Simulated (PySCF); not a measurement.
C4H8O2Si (SMILES COC1=COC[SiH2]1)

Input

```
{"job": {"kind": "nmr", "xc": "PBE0", "basis": "pcSseg-1"}, "charge": 0, "multiplicity": 1}
C     -2.547097     0.686717     0.300609
O     -1.378341     0.392395     1.025178
C     -0.234870     0.186241     0.298078
C     -0.094065     0.230846    -1.034031
O      1.115729     0.002098    -1.606661
C      2.154877    -0.275793    -0.666164
Si     1.409249    -0.213263     1.105114
H     -3.334926     0.817937     1.040929
H     -2.433479     1.607963    -0.281136
H     -2.812792    -0.132730    -0.376088
H     -0.850163     0.435763    -1.776037
H      2.941998     0.463801    -0.831823
H      2.570009    -1.252137    -0.927821
H      1.490406    -1.505923     1.788718
H      1.999051     0.851833     1.919222
```

Run with:

```sh
OMP_NUM_THREADS=1 python probes_run.py task.json out
```

Geometry: GFN2-xTB.

All numbers below come from PBE0/pcSseg-1, SCF density, gas phase, non-relativistic in PySCF.

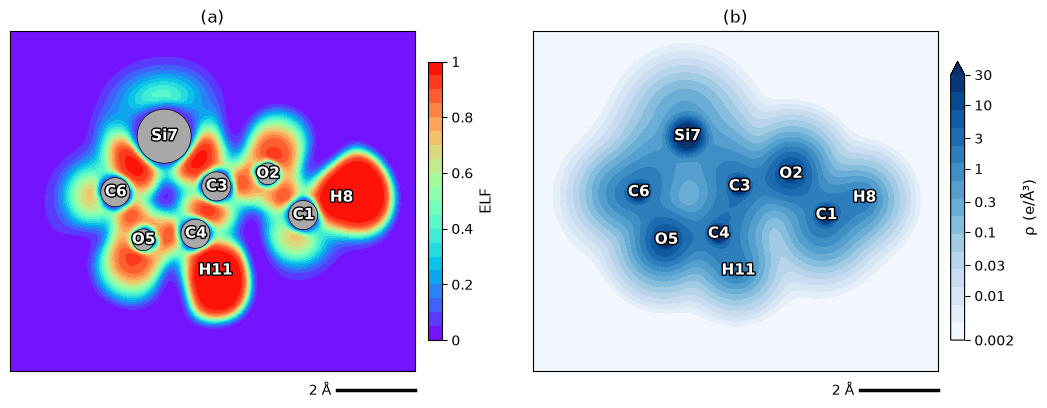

Figure 1. (a) ELF; (b) total electron density on the plane of atoms O5, C6 and Si7. Grey discs cover the atomic cores in the ELF map.

Question: What do the fields say about this system?

Answer: Atoms in the plane: C, O, Si and H.
C–C (1.34 Å): ρ at the midpoint is about 2.3 e/Å³; the ELF peaks at about 0.90 between the atoms (a short, multiple covalent bond).
C–O (1.36 Å): ρ at the midpoint is about 2.3 e/Å³, with its minimum of 2 e/Å³ about 0.5 Å from C; the ELF peaks at about 0.90 between the atoms (a polar covalent bond).
C–Si (1.87 Å): ρ is about 0.94 e/Å³ halfway; the ELF peaks at about 0.95 between the atoms, as expected for a covalent bond.
C–H (1.08 Å): ρ at the midpoint is about 2.1 e/Å³; the ELF climbs to about 1 towards the hydrogen, as it does in any bond to H: a covalent bond by its length.
C–O (1.41 Å): ρ at the midpoint is about 2.1 e/Å³, with its minimum of 1.8 e/Å³ about 0.5 Å from C; the ELF peaks at about 0.90 between the atoms, as expected for a polar covalent bond.
The ELF also peaks beside O5 and O2, away from the bonds: lone-pair regions.

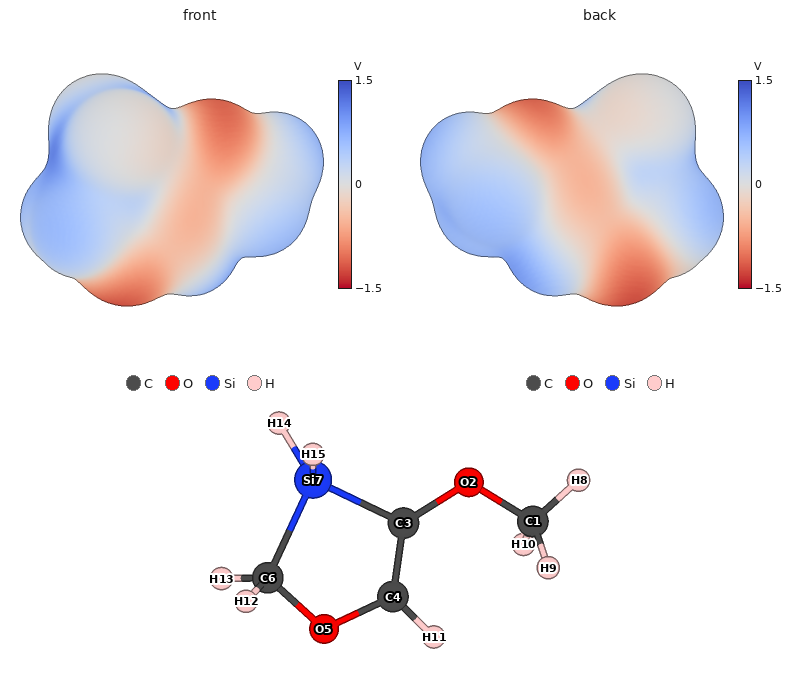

Figure 2. The electrostatic potential painted on the density surface at 0.001 e/bohr³, seen from the front and from behind; the colour scale runs from red (negative) to blue (positive). The bare structure is drawn below in the same view.

Question: Describe the electrostatic potential map.

Answer: The most negative region (about −1.2 V) lies over O5, the most positive (about +1.0 V) over Si7. O5 is a likely acceptor of a hydrogen bond.

Run time: the PBE0/pcSseg-1 NMR shielding run behind this (15 atoms in its input) needed 51 s of wall time on one thread of Arm Neoverse N1, with a peak memory of 0.74 GiB. The host was shared, so the time is rough.
